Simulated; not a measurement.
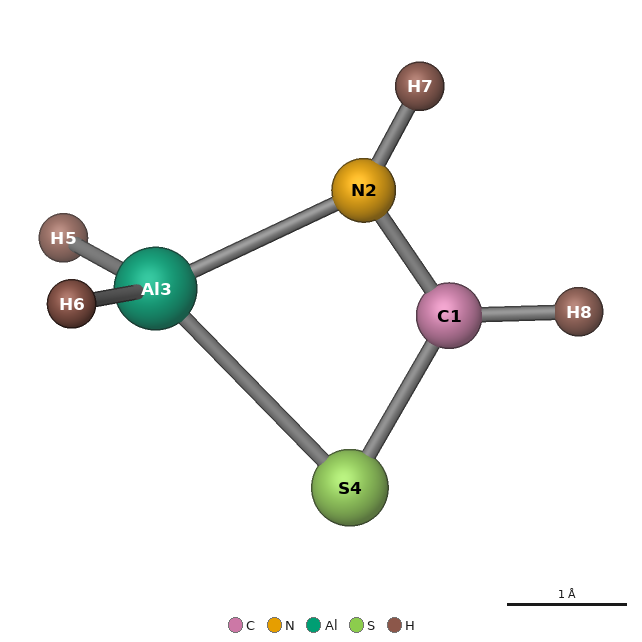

Numbered structure. Computed geometry: PBE0-D4/def2-TZVP optimisation. No frequency run is at hand to confirm it as a minimum.

### Describe the coordination of atom 4.

S4 has 2 neighbours (C1 at 1.70, Al3 at 2.38 Å); the arrangement is bent.

### Describe the coordination of atom 2.

N2 has 3 neighbours (C1 at 1.30, Al3 at 1.94, H7 at 1.01 Å); the arrangement is trigonal planar.

### How are the neighbours of atom 1 arranged?

C1 has 3 neighbours (N2 at 1.30, S4 at 1.70, H8 at 1.09 Å); the arrangement is trigonal planar.

### What is the dihedral angle N2–Al3–S4–C1?

0° in size, that is syn (eclipsed).

Cost: the PBE0-D4/def2-TZVP run behind this (8 atoms in its input) took 18 s on 2 threads of Intel Xeon 6975P-C. The host was shared, so the time is rough. The program was a development build.
